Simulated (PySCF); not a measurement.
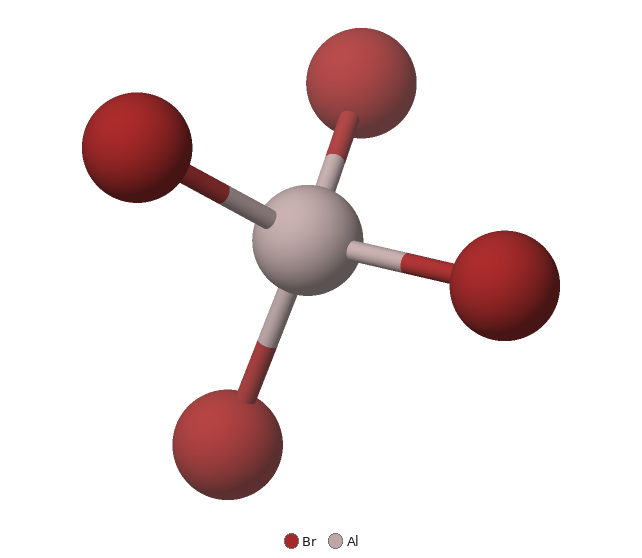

Ball-and-stick drawing of a structure.

State: charge −1, singlet. The computed structure is the end point of a GFN2-xTB optimisation. No frequency run is at hand to confirm it as a minimum.

Describe the molecule.

Formula AlBr4(-). As SMILES it reads `[Br][Al-]([Br])([Br])[Br]`. The point group is Td. Coordination: 1 Al tetrahedral.

Timing: the TDDFT CAM-B3LYP/def2-SVPD run behind this (5 atoms in its input) needed 39 s on one thread (processor not recorded).
